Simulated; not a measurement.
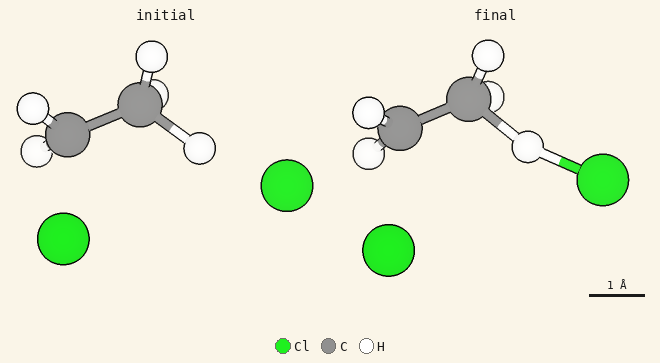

The structure of C₂H₅Cl₂ (charge −1) (coarse preliminary run) before (left) and after (right) a saddle-point search, at one scale.

A ball-and-stick model, seen at a tilt.

The reaction that was planned forms H4–Cl5 and breaks Cl1–C2, C3–H4 (atoms numbered from 1 in input order).

Level of theory: RKS PBE0-D4/def2-SVPD.

**Summarise the run.**

The search converged after 10 steps with a largest force component of 0.0013 eV/Å and a curvature of −6.30 eV/Å² along the mode that it followed. The largest move after the best rigid fit is that of a Cl atom, 0.28 Å. Largest moves by element: Cl 0.28 Å, H 0.16 Å, C 0.13 Å. Among the contacts that change: C–Cl 2.119 → 2.454 Å, Cl–H 1.757 → 1.524 Å, C–C 1.449 → 1.386 Å, C–H 1.389 → 1.441 Å. Bond angles that change, for instance: C–C–H 113.1° → 118.0°, C–C–H 113.5° → 118.0°, H–C–H 111.9° → 116.1°.

Run time: the run behind this (9 atoms in its input) took 57 s on 4 threads (processor not recorded). The program was a development build.
